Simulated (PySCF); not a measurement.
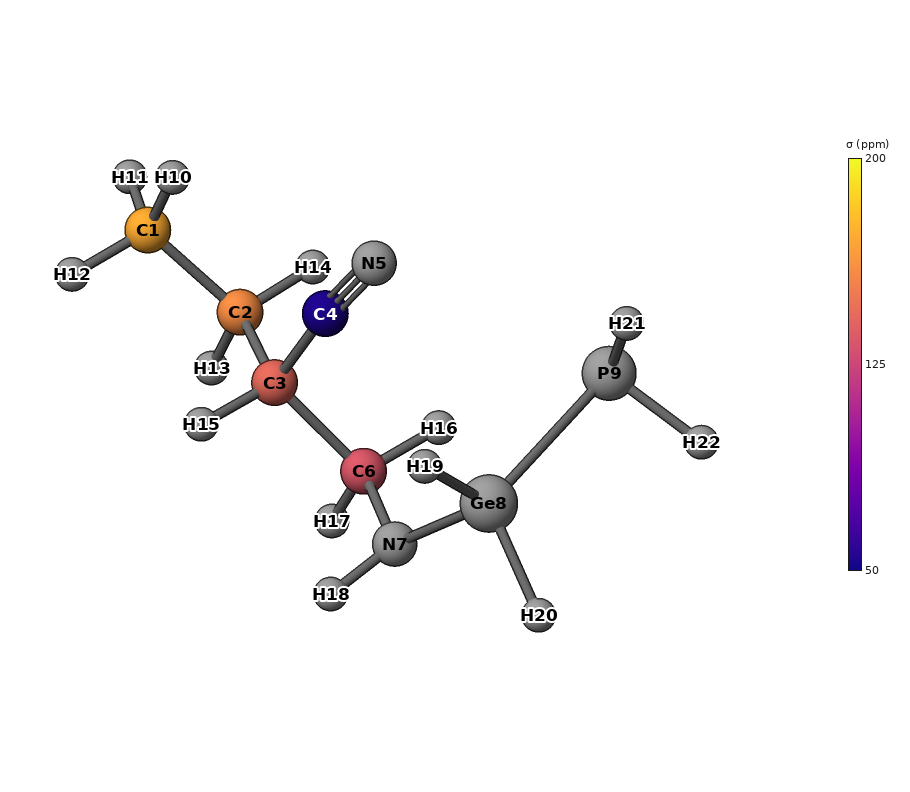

Atoms are coloured by their isotropic NMR shieldings (C only, the others grey). The computed structure is the end point of a GFN2-xTB optimisation. No frequency run is at hand to confirm it as a minimum. Level of theory: GIAO PBE0/pcSseg-1 NMR shielding, non-relativistic, gas phase (PySCF 2.14.0).

List the isotropic NMR shieldings of the C atoms.

| atom | σ (ppm) |
| --- | --- |
| C1 | 171.4 |
| C2 | 159.1 |
| C3 | 143.6 |
| C4 | 54.7 |
| C6 | 134.7 |

The geometry is semi-empirical. Around Ge, P such bond lengths and angles can be off by a tenth of an ångström or more and by several degrees, and values that hang on the shape move with them.

Run time: the PBE0/pcSseg-1 NMR shielding run behind this (22 atoms in its input) took 74 s on one thread of Intel Xeon Platinum 8488C, with a peak memory of 1.1 GiB. The host was shared with other jobs, which can slow a run.
